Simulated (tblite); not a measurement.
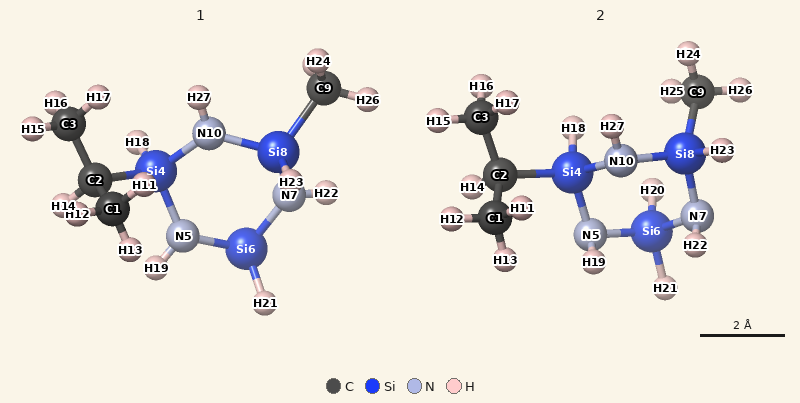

Two geometries of C$_{4}$H$_{17}$N$_{3}$Si$_{3}$, drawn at one scale. One is the start of a relaxation, the other its converged end. A ball-and-stick model, seen from a free direction.

Method: GFN2-xTB geometry optimisation, gas phase in tblite. 

**Which geometry has the lower energy?**

Structure 1 is the relaxed one. Over 292 geometry steps the energy falls by 31.2 kcal/mol. The largest move after the best rigid fit is that of H22, 2.40 Å. By element the largest moves are H 2.40 Å, C 1.06 Å, N 1.03 Å, Si 0.50 Å. Near-neighbour distances that change, for instance: Si4–Si6 2.753 → 3.070 Å, Si8–C9 1.834 → 1.893 Å, N7–Si8 1.671 → 1.727 Å, N5–Si6 1.670 → 1.723 Å. Bond angles that change, for instance: Si4–N5–Si6 110.9° → 125.8°, Si4–N10–Si8 112.4° → 126.1°, N7–Si8–C9 118.0° → 109.5°.

Timing: the GFN2-xTB geometry optimisation behind this (27 atoms in its input) took 16 s on one thread of Intel Xeon at 2.5 GHz, with a peak memory of 0.19 GiB. The host was shared, so the time is rough.
